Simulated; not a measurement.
Run report: GeNH3Cl, geometry relaxation

System: GeNH3Cl, multiplicity 2, SMILES [NH2][GeH][Cl].
Method: HF/6-31G*, UHF.

The geometry comes from this level: PBE0-D4/def2-TZVP. Figures and captions count atoms from 1; the log counts them from 0 in places.

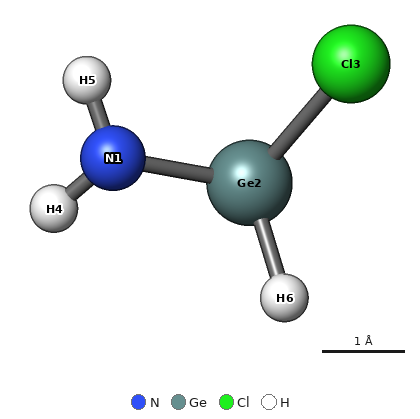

The structure as given in the input (ball-and-stick view, seen at a tilt; atoms are numbered from 1 in the order of the input). Sticks mark near contacts.

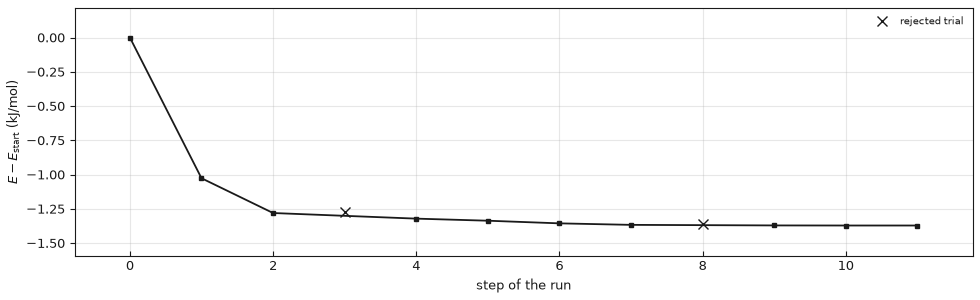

Progress of the relaxation, step by step (the first geometry is step 0 here and step 1 in the log).

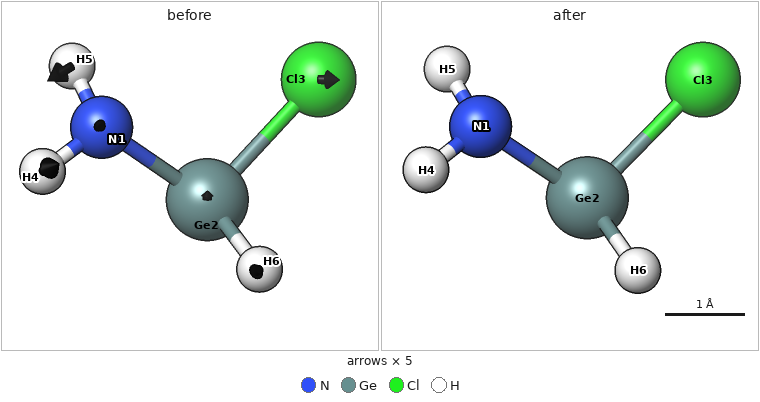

Before (left) and after (right) the relaxation, at one scale (ball-and-stick view, seen at a tilt). The black arrows give the displacements, magnified 5 times. The atom that moves furthest after the best rigid fit is H5 (0.083 Å). Largest moves by element: H 0.083 Å, Cl 0.059 Å, N 0.029 Å, Ge 0.025 Å. Among the contacts that change: Ge2–Cl3 2.169 → 2.184 Å, Ge2–H6 1.560 → 1.546 Å, N1–H4 1.011 → 1.001 Å, N1–Ge2 1.836 → 1.826 Å. After 11 geometry steps the energy has fallen by 1.37 kJ/mol. Largest force component: 0.52 eV/Å at the start, 0.0014 eV/Å at the end. The line search rejected the trial steps at points 3, 8 (counted from 0) and went back. (Atoms are counted from 1 in the order of the input.)

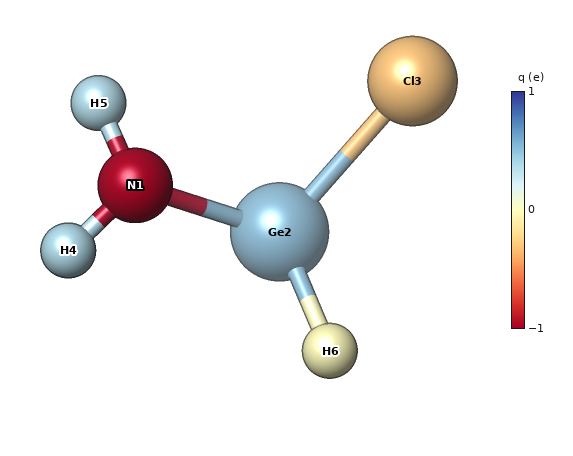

Mulliken charges, as the colour of each atom (ball-and-stick view, seen on its broad side; atoms are numbered from 1 in the order of the input; Mulliken charges depend strongly on the basis). By element: N −0.96, Ge +0.54, Cl −0.32 and H −0.02 to +0.38 e.

The input that produced these results follows, with the program's output.

The input:
```yaml
basis:
  gaussian:
    orbitals: "6-31G*"
crystal:
  periodic: [false, false, false]
  atoms:
    - symbol: N
      position_ang: [-0.446300, 0.317900, -0.788300]
    - symbol: Ge
      position_ang: [0.075400, -0.151000, 0.908100]
    - symbol: Cl
      position_ang: [1.243000, -1.956900, 0.623300]
    - symbol: H
      position_ang: [-0.984500, 1.171200, -0.861400]
    - symbol: H
      position_ang: [-0.888700, -0.414300, -1.327200]
    - symbol: H
      position_ang: [1.043200, 0.969100, 1.399300]
hamiltonian:
  xc: hf
output: {orbitals: {seedname: orbitals}}
magnetization:
  spin_polarized: true
  initial_magnetization: 1
relax:
  f_tol: 0.002
```

Launch command:
```bash
dft run molecule.yaml --threads 1 --pin off --max-ram 3480MiB --events-out events.jsonl --progress --plain --runs-dir runs
```

Log:
```
The last accepted step is kept in runs//last_step.txt (removed where the run ends without a failure and the disk answers)
Functional definition: HF
  name "HF"
  exchange = exact_x
  correlation = 0
803 factors; integrals over basis functions are off by at most 3.5e-4 eV
mean field evaluation 1: about -70496.2039 eV, gradient 2.1e1 eV
mean field evaluation 2: about -70496.2339 eV, gradient 2.1e1 eV
mean field evaluation 4: about -70498.4945 eV, gradient 2.3e0 eV
mean field evaluation 8: about -70498.5641 eV, gradient 1.5e-1 eV
mean field -70498.56479703 eV, -2590.7744706472 hartree, gradient 6.2e-5 eV, S^2 0.760441; 0 other end points of the search recorded, 0 dependent functions left out
the calculation of the forces begins
reference -70498.56479703 eV, -2590.7744706472 hartree; 30, 29 occupied and 45, 46 virtual orbitals, 803 factors
relax step   1: F+E_penalty+E_count = -70498.56479703 eV  Δ(F+E_penalty+E_count) = +0.000e0 eV  max|allowed force component| = 5.163e-1 eV/Å  Δτ_max = 0.0000 Å  (44 SCF iters, accepted)
these checks for a lower state are left out or cut short: starts, cluster_reference, orbital_swaps, neighbouring_geometries, increment
803 factors; integrals over basis functions are off by at most 3.4e-4 eV
mean field evaluation 16: about -70498.5754 eV, gradient 1.8e-4 eV
mean field -70498.57543398 eV, -2590.7748615480 hartree, gradient 2.7e-5 eV, S^2 0.759460; 0 other end points of the search recorded, 0 dependent functions left out
the calculation of the forces begins
reference -70498.57543398 eV, -2590.7748615480 hartree; 30, 29 occupied and 45, 46 virtual orbitals, 803 factors
relax step   2: F+E_penalty+E_count = -70498.57543398 eV  Δ(F+E_penalty+E_count) = -1.064e-2 eV  max|allowed force component| = 1.463e-1 eV/Å  Δτ_max = 0.0366 Å  (43 SCF iters, accepted)
these checks for a lower state are left out or cut short: starts, cluster_reference, orbital_swaps, neighbouring_geometries, increment
803 factors; integrals over basis functions are off by at most 3.4e-4 eV
mean field -70498.57806518 eV, -2590.7749582430 hartree, gradient 1.8e-5 eV, S^2 0.759618; 0 other end points of the search recorded, 0 dependent functions left out
the calculation of the forces begins
reference -70498.57806518 eV, -2590.7749582430 hartree; 30, 29 occupied and 45, 46 virtual orbitals, 803 factors
relax step   3: F+E_penalty+E_count = -70498.57806518 eV  Δ(F+E_penalty+E_count) = -2.631e-3 eV  max|allowed force component| = 4.737e-2 eV/Å  Δτ_max = 0.0138 Å  (37 SCF iters, accepted)
these checks for a lower state are left out or cut short: starts, cluster_reference, orbital_swaps, neighbouring_geometries, increment
803 factors; integrals over basis functions are off by at most 3.4e-4 eV
mean field -70498.57795646 eV, -2590.7749542474 hartree, gradient 2.2e-5 eV, S^2 0.759624; 0 other end points of the search recorded, 0 dependent functions left out
the calculation of the forces begins
reference -70498.57795646 eV, -2590.7749542474 hartree; 30, 29 occupied and 45, 46 virtual orbitals, 803 factors
relax step   4: F+E_penalty+E_count = -70498.57795646 eV  Δ(F+E_penalty+E_count) = +1.087e-4 eV  max|allowed force component| = 1.080e-1 eV/Å  Δτ_max = 0.0147 Å  (35 SCF iters, rejected (line search))
these checks for a lower state are left out or cut short: starts, cluster_reference, orbital_swaps, neighbouring_geometries, increment
803 factors; integrals over basis functions are off by at most 3.4e-4 eV
mean field evaluation 32: about -70498.5373 eV, gradient 4.5e-1 eV
mean field -70498.57848984 eV, -2590.7749738487 hartree, gradient 1.7e-5 eV, S^2 0.759622; 0 other end points of the search recorded, 0 dependent functions left out
the calculation of the forces begins
reference -70498.57848984 eV, -2590.7749738487 hartree; 30, 29 occupied and 45, 46 virtual orbitals, 803 factors
relax step   5: F+E_penalty+E_count = -70498.57848984 eV  Δ(F+E_penalty+E_count) = -4.247e-4 eV  max|allowed force component| = 2.082e-2 eV/Å  Δτ_max = 0.0071 Å  (35 SCF iters, accepted)
these checks for a lower state are left out or cut short: starts, cluster_reference, orbital_swaps, neighbouring_geometries, increment
803 factors; integrals over basis functions are off by at most 3.5e-4 eV
mean field -70498.57864701 eV, -2590.7749796248 hartree, gradient 1.4e-5 eV, S^2 0.759584; 0 other end points of the search recorded, 0 dependent functions left out
the calculation of the forces begins
reference -70498.57864701 eV, -2590.7749796248 hartree; 30, 29 occupied and 45, 46 virtual orbitals, 803 factors
relax step   6: F+E_penalty+E_count = -70498.57864701 eV  Δ(F+E_penalty+E_count) = -1.572e-4 eV  max|allowed force component| = 2.602e-2 eV/Å  Δτ_max = 0.0173 Å  (36 SCF iters, accepted)
these checks for a lower state are left out or cut short: starts, cluster_reference, orbital_swaps, neighbouring_geometries, increment
803 factors; integrals over basis functions are off by at most 3.5e-4 eV
mean field -70498.57884679 eV, -2590.7749869666 hartree, gradient 2.0e-5 eV, S^2 0.759501; 0 other end points of the search recorded, 0 dependent functions left out
the calculation of the forces begins
reference -70498.57884679 eV, -2590.7749869666 hartree; 30, 29 occupied and 45, 46 virtual orbitals, 803 factors
relax step   7: F+E_penalty+E_count = -70498.57884679 eV  Δ(F+E_penalty+E_count) = -1.998e-4 eV  max|allowed force component| = 1.763e-2 eV/Å  Δτ_max = 0.0182 Å  (35 SCF iters, accepted)
these checks for a lower state are left out or cut short: starts, cluster_reference, orbital_swaps, neighbouring_geometries, increment
803 factors; integrals over basis functions are off by at most 3.5e-4 eV
mean field -70498.57896074 eV, -2590.7749911542 hartree, gradient 1.9e-5 eV, S^2 0.759412; 0 other end points of the search recorded, 0 dependent functions left out
the calculation of the forces begins
reference -70498.57896074 eV, -2590.7749911542 hartree; 30, 29 occupied and 45, 46 virtual orbitals, 803 factors
relax step   8: F+E_penalty+E_count = -70498.57896074 eV  Δ(F+E_penalty+E_count) = -1.140e-4 eV  max|allowed force component| = 2.684e-2 eV/Å  Δτ_max = 0.0159 Å  (36 SCF iters, accepted)
these checks for a lower state are left out or cut short: starts, cluster_reference, orbital_swaps, neighbouring_geometries, increment
803 factors; integrals over basis functions are off by at most 3.5e-4 eV
mean field -70498.57889638 eV, -2590.7749887889 hartree, gradient 1.1e-5 eV, S^2 0.759414; 0 other end points of the search recorded, 0 dependent functions left out
the calculation of the forces begins
reference -70498.57889638 eV, -2590.7749887889 hartree; 30, 29 occupied and 45, 46 virtual orbitals, 803 factors
relax step   9: F+E_penalty+E_count = -70498.57889638 eV  Δ(F+E_penalty+E_count) = +6.436e-5 eV  max|allowed force component| = 2.527e-2 eV/Å  Δτ_max = 0.0100 Å  (33 SCF iters, rejected (line search))
these checks for a lower state are left out or cut short: starts, cluster_reference, orbital_swaps, neighbouring_geometries, increment
803 factors; integrals over basis functions are off by at most 3.5e-4 eV
mean field evaluation 64: about -70498.5790 eV, gradient 2.0e-4 eV
mean field -70498.57900429 eV, -2590.7749927545 hartree, gradient 1.9e-5 eV, S^2 0.759378; 0 other end points of the search recorded, 0 dependent functions left out
the calculation of the forces begins
reference -70498.57900429 eV, -2590.7749927545 hartree; 30, 29 occupied and 45, 46 virtual orbitals, 803 factors
relax step  10: F+E_penalty+E_count = -70498.57900429 eV  Δ(F+E_penalty+E_count) = -4.355e-5 eV  max|allowed force component| = 9.578e-3 eV/Å  Δτ_max = 0.0050 Å  (34 SCF iters, accepted)
these checks for a lower state are left out or cut short: starts, cluster_reference, orbital_swaps, neighbouring_geometries, increment
803 factors; integrals over basis functions are off by at most 3.5e-4 eV
mean field -70498.57900999 eV, -2590.7749929639 hartree, gradient 7.5e-5 eV, S^2 0.759384; 0 other end points of the search recorded, 0 dependent functions left out
the calculation of the forces begins
reference -70498.57900999 eV, -2590.7749929639 hartree; 30, 29 occupied and 45, 46 virtual orbitals, 803 factors
relax step  11: F+E_penalty+E_count = -70498.57900999 eV  Δ(F+E_penalty+E_count) = -5.698e-6 eV  max|allowed force component| = 2.563e-3 eV/Å  Δτ_max = 0.0022 Å  (29 SCF iters, accepted)
these checks for a lower state are left out or cut short: starts, cluster_reference, orbital_swaps, neighbouring_geometries, increment
803 factors; integrals over basis functions are off by at most 3.5e-4 eV
mean field -70498.57901019 eV, -2590.7749929715 hartree, gradient 2.4e-5 eV, S^2 0.759379; 0 other end points of the search recorded, 0 dependent functions left out
the calculation of the forces begins
reference -70498.57901019 eV, -2590.7749929715 hartree; 30, 29 occupied and 45, 46 virtual orbitals, 803 factors
relax step  12: F+E_penalty+E_count = -70498.57901019 eV  Δ(F+E_penalty+E_count) = -2.068e-7 eV  max|allowed force component| = 1.448e-3 eV/Å  Δτ_max = 0.0006 Å  (29 SCF iters, accepted)
803 factors; integrals over basis functions are off by at most 3.5e-4 eV
mean field -70498.57901019 eV, -2590.7749929715 hartree, gradient 2.4e-5 eV, S^2 0.759379; 1 other end points of the search recorded, 0 dependent functions left out
the calculation of the forces begins
reference -70498.57901019 eV, -2590.7749929715 hartree; 30, 29 occupied and 45, 46 virtual orbitals, 803 factors
Total energy: -70498.57901019 eV, -2590.7749929715 hartree
Atom 0 at    -0.467613     0.298838    -0.791848 Å, force     0.001170     0.000230     0.000732 eV/Å
Atom 1 at     0.083818    -0.161950     0.887048 Å, force    -0.001061     0.000523     0.001386 eV/Å
Atom 2 at     1.299508    -1.958709     0.639149 Å, force     0.000511     0.000026    -0.000380 eV/Å
Atom 3 at    -0.910800     1.191144    -0.886480 Å, force    -0.000159     0.000067    -0.000355 eV/Å
Atom 4 at    -0.968550    -0.394522    -1.310076 Å, force    -0.000050     0.000052     0.000065 eV/Å
Atom 5 at     1.005736     0.961200     1.416007 Å, force    -0.000411    -0.000898    -0.001448 eV/Å
Dipole moment:    -0.572481     0.483574    -0.012425 e Å
```

Trajectory as extended XYZ (Å, eV, eV/Å), 12 frames, from step=1 to step=12:
```
6
Properties=species:S:1:pos:R:3:forces:R:3 step=1 energy=-70498.56480
N    -0.4463    0.3179   -0.7883   -0.5163  -0.0194  -0.1388
Ge    0.0754   -0.1510    0.9081    0.1095   0.4223  -0.1753
Cl    1.2430   -1.9569    0.6233    0.1094  -0.2005   0.0248
H    -0.9845    1.1712   -0.8614    0.2500  -0.4158   0.0051
H    -0.8887   -0.4143   -1.3272    0.1894   0.3837   0.2391
H     1.0432    0.9691    1.3993   -0.1420  -0.1703   0.0452
6
Properties=species:S:1:pos:R:3:forces:R:3 step=2 energy=-70498.57543
N    -0.4603    0.3158   -0.8015   -0.0374  -0.0013   0.0446
Ge    0.1009   -0.1408    0.8839   -0.1463   0.0432  -0.0299
Cl    1.2621   -1.9706    0.6376    0.0409   0.0154  -0.0186
H    -0.9762    1.1731   -0.8778    0.0741  -0.0879   0.0148
H    -0.9212   -0.4064   -1.3233    0.0665   0.0775   0.0768
H     1.0368    0.9650    1.4348    0.0022  -0.0468  -0.0877
6
Properties=species:S:1:pos:R:3:forces:R:3 step=3 energy=-70498.57806
N    -0.4578    0.3149   -0.7972   -0.0325  -0.0102   0.0474
Ge    0.0887   -0.1431    0.8894   -0.0291   0.0256  -0.0397
Cl    1.2641   -1.9635    0.6347    0.0168  -0.0082   0.0005
H    -0.9692    1.1727   -0.8762    0.0297  -0.0160  -0.0013
H    -0.9185   -0.4049   -1.3190    0.0221   0.0209   0.0124
H     1.0347    0.9599    1.4222   -0.0070  -0.0122  -0.0192
6
Properties=species:S:1:pos:R:3:forces:R:3 step=4 energy=-70498.57796 accepted=F
N    -0.4665    0.3139   -0.7888    0.1080   0.0645   0.1019
Ge    0.0888   -0.1425    0.8923   -0.0423   0.0318  -0.0115
Cl    1.2590   -1.9648    0.6334    0.0267  -0.0185  -0.0044
H    -0.9724    1.1723   -0.8754   -0.0160   0.0205  -0.0095
H    -0.9049   -0.4046   -1.3245   -0.0728  -0.0859  -0.0634
H     1.0381    0.9616    1.4169   -0.0038  -0.0123  -0.0130
6
Properties=species:S:1:pos:R:3:forces:R:3 step=5 energy=-70498.57849
N    -0.4621    0.3130   -0.7919    0.0008  -0.0028   0.0208
Ge    0.0857   -0.1446    0.8911   -0.0020  -0.0021  -0.0127
Cl    1.2668   -1.9625    0.6344    0.0046  -0.0029   0.0020
H    -0.9633    1.1752   -0.8773    0.0056   0.0046  -0.0040
H    -0.9179   -0.4041   -1.3198   -0.0067  -0.0011  -0.0061
H     1.0329    0.9589    1.4173   -0.0023   0.0043   0.0000
6
Properties=species:S:1:pos:R:3:forces:R:3 step=6 energy=-70498.57865
N    -0.4636    0.3089   -0.7907    0.0107  -0.0157   0.0198
Ge    0.0841   -0.1481    0.8920    0.0049  -0.0018  -0.0194
Cl    1.2742   -1.9596    0.6312    0.0035  -0.0067   0.0089
H    -0.9478    1.1792   -0.8838   -0.0069   0.0260   0.0041
H    -0.9309   -0.4037   -1.3141   -0.0085  -0.0079  -0.0138
H     1.0261    0.9592    1.4192   -0.0037   0.0060   0.0005
6
Properties=species:S:1:pos:R:3:forces:R:3 step=7 energy=-70498.57885
N    -0.4663    0.3050   -0.7896   -0.0070  -0.0176  -0.0143
Ge    0.0834   -0.1543    0.8903    0.0108   0.0022   0.0003
Cl    1.2858   -1.9592    0.6337   -0.0027   0.0003   0.0040
H    -0.9313    1.1857   -0.8876    0.0033   0.0017   0.0134
H    -0.9468   -0.4007   -1.3110   -0.0011   0.0094  -0.0058
H     1.0173    0.9594    1.4180   -0.0033   0.0041   0.0024
6
Properties=species:S:1:pos:R:3:forces:R:3 step=8 energy=-70498.57896
N    -0.4679    0.3005   -0.7900   -0.0203   0.0019  -0.0268
Ge    0.0836   -0.1595    0.8885    0.0066  -0.0026   0.0085
Cl    1.2954   -1.9588    0.6361   -0.0027   0.0040   0.0025
H    -0.9161    1.1904   -0.8887    0.0106  -0.0219   0.0104
H    -0.9620   -0.3974   -1.3095    0.0071   0.0184   0.0065
H     1.0091    0.9608    1.4174   -0.0013   0.0003  -0.0011
6
Properties=species:S:1:pos:R:3:forces:R:3 step=9 energy=-70498.57890 accepted=F
N    -0.4659    0.2978   -0.7928   -0.0017   0.0008   0.0151
Ge    0.0824   -0.1620    0.8874    0.0178  -0.0146  -0.0080
Cl    1.2988   -1.9585    0.6394   -0.0019   0.0004   0.0062
H    -0.9096    1.1902   -0.8810   -0.0131   0.0074  -0.0253
H    -0.9683   -0.3941   -1.3119    0.0005   0.0076   0.0054
H     1.0048    0.9625    1.4127   -0.0016  -0.0018   0.0065
6
Properties=species:S:1:pos:R:3:forces:R:3 step=10 energy=-70498.57900
N    -0.4675    0.2994   -0.7914   -0.0062   0.0009  -0.0096
Ge    0.0838   -0.1612    0.8874   -0.0045   0.0015   0.0052
Cl    1.2981   -1.9583    0.6383    0.0035  -0.0052  -0.0004
H    -0.9125    1.1908   -0.8871    0.0030  -0.0048   0.0033
H    -0.9665   -0.3954   -1.3098    0.0022   0.0043   0.0014
H     1.0068    0.9607    1.4164    0.0019   0.0034   0.0002
6
Properties=species:S:1:pos:R:3:forces:R:3 step=11 energy=-70498.57901
N    -0.4676    0.2988   -0.7916   -0.0018  -0.0012  -0.0004
Ge    0.0836   -0.1622    0.8873   -0.0010   0.0026  -0.0023
Cl    1.2996   -1.9586    0.6391    0.0007  -0.0012  -0.0001
H    -0.9105    1.1913   -0.8865    0.0009  -0.0013   0.0008
H    -0.9685   -0.3944   -1.3100    0.0006   0.0009   0.0004
H     1.0055    0.9612    1.4155    0.0006   0.0002   0.0015
6
Properties=species:S:1:pos:R:3:forces:R:3 step=12 energy=-70498.57901
N    -0.4676    0.2988   -0.7918    0.0012   0.0002   0.0007
Ge    0.0838   -0.1620    0.8870   -0.0011   0.0005   0.0014
Cl    1.2995   -1.9587    0.6391    0.0005   0.0000  -0.0004
H    -0.9108    1.1911   -0.8865   -0.0002   0.0001  -0.0004
H    -0.9686   -0.3945   -1.3101   -0.0001   0.0001   0.0001
H     1.0057    0.9612    1.4160   -0.0004  -0.0009  -0.0014
```

Key numbers:

```csv
quantity,value
outcome,converged
total energy,−2590.774993 hartree
basis functions,75
largest force,0.002 eV/Å
⟨S²⟩,0.759
SCF solution under orbital rotations,stable
HOMO (either spin),−8.97 eV
LUMO (either spin),0.86 eV
dipole moment,3.60 D
hardware,"1 thread of Arm Neoverse V1, 24 GiB of memory available, shared host"
wall time,32 s
peak memory,0.18 GiB
```
